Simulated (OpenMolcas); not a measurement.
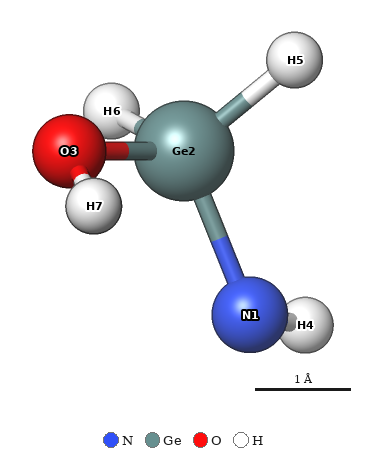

Fig. 1: The input geometry (ball-and-stick view, seen at a tilt; atoms are numbered from 1 in the order of the input). Sticks mark near contacts. Bond lengths as drawn: Ge–H 1.54 Å, Ge–N 1.86 Å, Ge–O 1.77 Å, H–N 1.03 Å and H–O 0.96 Å.

**Single-point calculation of GeNH₄O (part 1 of 3)**

The run: single-point calculation of GeNH₄O, multiplicity 2, SMILES [NH][GeH2][OH]. Method and program: CASSCF/ANO-RCC-VDZP, DKH2 (OpenMolcas 26.06).

The geometry comes from this level: PBE0-D4/def2-TZVP.

Input file
```
* GeH4NO CASSCF

&GATEWAY
  Coord = input.xyz
  Basis = ANO-RCC-MB
  Group = NoSym

&SEWARD

&RASSCF
  FileOrb = $CurrDir/step1.RasOrb
  Alter = 2
  1 21 25
  1 27 28
  Spin = 2
  Nactel = 3 0 0
  Inactive = 24
  Ras2 = 3
  OrbListing = Nothing
>>> COPY $Project.RunFile RUNFIL1
>>> COPY $Project.RasOrb INPORB

&GATEWAY
  Coord = input.xyz
  Basis = ANO-RCC-VDZP
  Group = NoSym
  RICD

&SEWARD
>>> COPY $Project.RunFile RUNFIL2

&EXPBAS

&RASSCF
  FileOrb = $Project.ExpOrb
  Spin = 2
  Nactel = 3 0 0
  Inactive = 24
  Ras2 = 3
  OrbListing = Nothing
```

File input.xyz
```
7

N     -1.180000    -0.629600    -0.704300
Ge     0.091800     0.357900     0.227300
O      1.488100    -0.708500     0.454200
H     -2.073700    -0.127300    -0.724700
H      0.468500     1.575300    -0.644200
H     -0.348300     0.758200     1.642900
H      1.614800    -1.294000    -0.296700
```

Machine: 1 thread of Intel Xeon (Granite Rapids), 64 GiB of memory available, shared host.

Run as:
```bash
export MOLCAS_MEM=1860
pymolcas step2.input > step2.log
```

What the program printed
```
--- Start Module: gateway ---

                                              &GATEWAY

                       available to each process: 1.9 GB of memory, 1 thread

++    Symmetry information:
      ---------------------

                    Character Table for C1

                             E
                    a        1  x, y, xy, Rz, z, xz, Ry, yz, Rx, I
--

++    Basis set information:
      ----------------------

      Basis set label: N.ANO-RCC...2S1P.

      Electronic valence basis set:
      ------------------
      Associated Effective Charge   7.000000 au
      Associated Actual Charge      7.000000 au
      Nuclear Model: Point charge

      Shell  nPrim  nBasis  Cartesian Spherical Contaminant
         s      14       2        X
         p       9       1        X

      Basis set label: GE.ANO-RCC...4S3P1D.

      Electronic valence basis set:
      ------------------
      Associated Effective Charge  32.000000 au
      Associated Actual Charge     32.000000 au
      Nuclear Model: Point charge

      Shell  nPrim  nBasis  Cartesian Spherical Contaminant
         s      20       4        X
         p      17       3        X
         d      11       1                 X

      Basis set label: O.ANO-RCC...2S1P.

      Electronic valence basis set:
      ------------------
      Associated Effective Charge   8.000000 au
      Associated Actual Charge      8.000000 au
      Nuclear Model: Point charge

      Shell  nPrim  nBasis  Cartesian Spherical Contaminant
         s      14       2        X
         p       9       1        X

      Basis set label: H.ANO-RCC...1S.

      Electronic valence basis set:
      ------------------
      Associated Effective Charge   1.000000 au
      Associated Actual Charge      1.000000 au
      Nuclear Model: Point charge

      Shell  nPrim  nBasis  Cartesian Spherical Contaminant
         s       8       1        X
--

++    Molecular structure info:
      -------------------------

                    ************************************************
                    **** Cartesian Coordinates / bohr, angstrom ****
                    ************************************************

     Center  Label                x              y              z                     x              y              z
        1      N1              -2.229877      -1.189772      -1.330934             -1.180000      -0.629600      -0.704300
        2      GE2              0.173477       0.676333       0.429535              0.091800       0.357900       0.227300
        3      O3               2.812101      -1.338871       0.858314              1.488100      -0.708500       0.454200
        4      H4              -3.918725      -0.240562      -1.369485             -2.073700      -0.127300      -0.724700
        5      H5               0.885337       2.976886      -1.217362              0.468500       1.575300      -0.644200
        6      H6              -0.658192       1.432790       3.104631             -0.348300       0.758200       1.642900
        7      H7               3.051530      -2.445306      -0.560682              1.614800      -1.294000      -0.296700

                    ***************************************
                    *    InterNuclear Distances / bohr    *
                    ***************************************

               1 N1            2 GE2           3 O3            4 H4            5 H5            6 H6
    1 N1       0.000000
    2 GE2      3.515353        0.000000
    3 O3       5.498780        3.347721        0.000000
    4 H4       1.937703        4.563254        7.174496        0.000000
    5 H5       5.203699        2.917457        5.162035        5.783954        0.000000
    6 H6       5.387232        2.901731        4.977046        5.783502        4.842141        0.000000
    7 H7       5.482965        4.359856        1.815233        7.355237        5.875694        6.498937

               7 H7
    7 H7       0.000000

                    *******************************************
                    *    InterNuclear Distances / angstrom    *
                    *******************************************

               1 N1            2 GE2           3 O3            4 H4            5 H5            6 H6
    1 N1       0.000000
    2 GE2      1.860245        0.000000
    3 O3       2.909829        1.771538        0.000000
    4 H4       1.025388        2.414770        3.796580        0.000000
    5 H5       2.753679        1.543852        2.731631        3.060736        0.000000
    6 H6       2.850800        1.535530        2.633739        3.060498        2.562351        0.000000
    7 H7       2.901460        2.307136        0.960580        3.892224        3.109283        3.439089

               7 H7
    7 H7       0.000000

                    **************************************
                    *    Valence Bond Angles / degree    *
                    **************************************
                          Atom centers                 Phi
                      5 H5       2 GE2      6 H6       112.63
--

            Nuclear Potential Energy            203.94855753 au

--- Stop Module: gateway /rc=_RC_ALL_IS_WELL_ ---

--- Start Module: seward ---

                                              &SEWARD

                       available to each process: 1.9 GB of memory, 1 thread

               SEWARD will generate:
                  Multipole Moment integrals up to order  2
                  Kinetic Energy integrals
                  Nuclear Attraction integrals (point charge)
                  One-Electron Hamiltonian integrals
                  Velocity integrals
                  Relativistic Douglas-Kroll-Hess integrals:
                    - Parametrization         : EXP
                    - DKH order of Hamiltonian: 2
                    - DKH order of Properties : 0
                         - multipole moment operators
                         - electric potential operators
                         - contact operators
                  Orbital angular momentum around (  0.2402   0.1265   0.2483 )
                  Velocity quadrupole around (  0.2402   0.1265   0.2483 )
                  Atomic mean-field integrals
                  Two-Electron Repulsion integrals

                   Integrals are discarded if absolute value <: 1.00E-14
                   Integral cutoff threshold is set to       <: 1.00E-16

            Nuclear Potential Energy            203.94855753 au

      Basis set specifications :
      Symmetry species         a
      Basis functions           32

--- Stop Module: seward /rc=_RC_ALL_IS_WELL_ ---
--- Module seward spent 3 seconds ---

--- Start Module: rasscf ---

                                              &RASSCF

                       available to each process: 1.9 GB of memory, 1 thread

      Header of the ONEINT file:
      --------------------------

      OrdInt status: non-squared

      Cartesian coordinates in angstrom:
      -----------------------------------------------------
      No.  Label        X            Y            Z
      -----------------------------------------------------
       1   N1        -1.18000000  -0.62960000  -0.70430000
       2   GE2        0.09180000   0.35790000   0.22730000
       3   O3         1.48810000  -0.70850000   0.45420000
       4   H4        -2.07370000  -0.12730000  -0.72470000
       5   H5         0.46850000   1.57530000  -0.64420000
       6   H6        -0.34830000   0.75820000   1.64290000
       7   H7         1.61480000  -1.29400000  -0.29670000
      -----------------------------------------------------
      Nuclear repulsion energy =  203.94855753

++    Wave function specifications:
      -----------------------------

      Number of closed shell electrons          48
      Number of electrons in active shells       3
      Max number of holes in RAS1 space          0
      Max nr of electrons in RAS3 space          0
      Number of inactive orbitals               24
      Number of active orbitals                  3
      Number of secondary orbitals               5
      Spin quantum number                      0.5
      State symmetry                             1
--

++    Orbital specifications:
      -----------------------

      Symmetry species                           1
                                                 a
      Frozen orbitals                            0
      Inactive orbitals                         24
      Active orbitals                            3
      RAS1 orbitals                              0
      RAS2 orbitals                              3
      RAS3 orbitals                              0
      Secondary orbitals                         5
      Deleted orbitals                           0
      Number of basis functions                 32
--

++    CI expansion specifications:
      ----------------------------

      Number of CSFs                             8
      Number of determinants                     9
      Number of root(s) required                 1
      Root chosen for geometry opt.              1
      CI root used                               1

      highest root included in the CI            1
      max. size of the explicit Hamiltonian      8
--

++    Optimization specifications:
      ----------------------------

      RASSCF algorithm: Conventional
      Maximum number of macro iterations       200
      Maximum number of SX iterations          100
      Threshold for RASSCF energy            1.000E-08
      Threshold for max MO rotation          1.000E-01
      Threshold for max BLB element          1.000E-04
      Level shift parameter                  5.000E-01
      Make Quasi-Newton update
--

      The MO-coefficients are taken from the file:
      step1.RasOrb
      Title: RASSCF canonical orbitals for CASPT2

      Total molecular charge    0.00

      Molecular orbitals exchanged:
        In symmetry  1 :  21  25
        In symmetry  1 :  27  28

      ************************************************************************************************************************
      *                                            Wave function control section                                             *
      ************************************************************************************************************************

                                         RASSCF iterations: Energy and convergence statistics
                                         ----------------------------------------------------

          iter iter root      energy       change     param      element    value   shift minimum  type update hh:mm:ss
 Nr of preliminary CI iterations:   1
      Total energies have been shifted. Add                -2000.00 au
        1   1    5    1  -228.51925695    0.00E+00  -4.38E-01*  18  25 1 -1.30E-03*  0.24   0.00    SX    NO    0:00:00
        2   1   13    1  -228.52719149   -7.93E-03*  2.29E-01*  18  27 1  8.54E-03*  0.21   0.00    SX    NO    0:00:00
        3   1    9    1  -228.53355979   -6.37E-03*  1.12E-01*  21  25 1 -5.02E-03*  0.20   0.00    SX    NO    0:00:00
        4   1    7    1  -228.53567615   -2.12E-03* -6.55E-02   21  25 1 -3.54E-03*  0.20   0.00    SX    NO    0:00:00
        5   1    7    1  -228.53632803   -6.52E-04* -6.88E-02   21  25 1 -2.38E-03*  0.20   2.28    LS   YES    0:00:00
        6   1    7    1  -228.53664939   -3.21E-04* -3.49E-02   21  27 1  3.43E-03*  0.20   1.27    QN   YES    0:00:00
        7   1    7    1  -228.53676019   -1.11E-04* -3.02E-02   21  27 1  2.76E-03*  0.20   1.93    LS   YES    0:00:00
        8   1    7    1  -228.53679434   -3.42E-05*  1.20E-02   21  27 1  2.17E-03*  0.20   1.08    QN   YES    0:00:00
        9   1    6    1  -228.53682615   -3.18E-05*  8.72E-03   25  29 1 -1.15E-03*  0.20   1.75    LS   YES    0:00:00
       10   1    6    1  -228.53683326   -7.11E-06* -2.90E-03   18  27 1  1.26E-03*  0.20   1.03    QN   YES    0:00:00
       11   1    6    1  -228.53683763   -4.37E-06* -2.46E-03   18  27 1  5.57E-04*  0.20   1.85    LS   YES    0:00:00
       12   1    6    1  -228.53683892   -1.29E-06*  1.37E-03   25  29 1  4.33E-04*  0.20   1.08    QN   YES    0:00:00
       13   1    5    1  -228.53683955   -6.26E-07*  1.94E-03   25  29 1  2.38E-04*  0.20   2.43    LS   YES    0:00:00
       14   1    5    1  -228.53683988   -3.30E-07*  7.76E-04   23  27 1 -1.89E-04*  0.20   1.01    QN   YES    0:00:00
       15   1    5    1  -228.53684004   -1.63E-07*  5.23E-04   23  27 1 -1.00E-04   0.20   1.68    LS   YES    0:00:00
       16   1    5    1  -228.53684007   -3.29E-08*  2.39E-04   25  29 1 -8.72E-05   0.20   1.03    QN   YES    0:00:00
       17   1    5    1  -228.53684009   -1.73E-08*  1.53E-04   25  29 1 -3.32E-05   0.20   1.57    QN   YES    0:00:00
       18   1    4    1  -228.53684010   -4.00E-09   3.04E-05   21  29 1  4.25E-06   0.20   1.09    QN   YES    0:00:00
      Convergence after 18 iterations
       19   1    4    1  -228.53684010   -2.18E-10   3.04E-05   21  29 1  2.32E-06   0.20   1.09    QN   YES    0:00:00

      ************************************************************************************************************************
                                                      Wave function printout:
                       occupation of active orbitals, and spin coupling of open shells (u,d: Spin up or down)
      ************************************************************************************************************************

      Note: transformation to natural orbitals
      has been made, which may change the order of the CSFs.

      printout of CI-coefficients larger than  0.05 for root  1
      energy=   -2228.536840
      conf/sym  111     Coeff  Weight
             1  2u0   0.98979 0.97968
             4  udu   0.05973 0.00357
             8  0u2   0.12473 0.01556

      Natural orbitals and occupation numbers for root  1
      sym 1:   1.964126   1.000000   0.035874

      ************************************************************************************************************************
      *                                                    Final results                                                     *
      ************************************************************************************************************************

++    Final optimization conditions:
      ------------------------------

      Average CI energy                           -2228.53684010
      RASSCF energy for state  1                  -2228.53684010
      Super-CI energy                                -0.00000000
      RASSCF energy change                           -0.00000000
      Max change in MO coefficients              -2.557E-05
      Max non-diagonal density matrix element     3.036E-05
      Maximum BLB matrix element                  2.324E-06
      (orbital pair  21,  29 in symmetry   1)
      Norm of electronic gradient            5.650E-06
--

      Final state energy(ies):
      ------------------------

::    RASSCF root number  1 Total energy:  -2228.53684010
      Von Neumann Entropy (Root   1) =  0.62969

      Mulliken population analysis for root number:  1
      -----------------------------------------------

++    Molecular charges:
      ------------------

      Mulliken charges per centre
      ---------------------------

                N1      GE2     O3      H4      H5      H6      H7
      Total    7.4536 31.1768  8.7824  0.7998  1.0630  1.0521  0.6722

      N-E     -0.4536  0.8232 -0.7824  0.2002 -0.0630 -0.0521  0.3278

      Total electronic charge=   51.000000

      Total            charge=   -0.000000
--

      Expectation values of various properties for root number:  1
      -----------------------------------------------------------

++    Molecular properties:
      ---------------------

      Charge (e):
                      =   -0.0000
      Dipole Moment (debye):
      Origin of the operator (angstrom)=    0.1271    0.0669    0.1314
                   X= -1.7994E+00               Y=  1.2663E+00               Z= -9.8692E-01           Total=  2.4115E+00
      Quadrupole Moment (debye*angstrom):
      Origin of the operator (angstrom)=    0.1271    0.0669    0.1314
                  XX= -3.3166E+01              XY= -1.6116E+00              XZ= -2.7119E+00              YY= -3.4142E+01
                  YZ=  3.4800E-01              ZZ= -3.4231E+01
      In traceless form (debye*angstrom)
                  XX=  1.0200E+00              XY= -2.4174E+00              XZ= -4.0678E+00              YY= -4.4348E-01
                  YZ=  5.2200E-01              ZZ= -5.7651E-01
--

      Mulliken spin population analysis for root number:  1
      ---------------------------------------------------

++    Molecular charges:
      ------------------

      Mulliken spin population per centre
      ---------------------------

                N1      GE2     O3      H4      H5      H6      H7
      Total    1.0460 -0.0598 -0.0021  0.0009  0.0094  0.0056  0.0000

      Total electronic spin=    1.000000
--

      LoProp population analysis for root number:  1
      -----------------------------------------------

++    LoProp analysis:
      ----------------

++    Static properties:
      ------------------

      LoProp Charges per center
```

Time and hardware: the OpenMolcas run behind this (7 atoms in its input) took 13 s (wall time) on one thread of Intel Xeon 6975P-C (Granite Rapids). The machine was shared, so the time is rough.
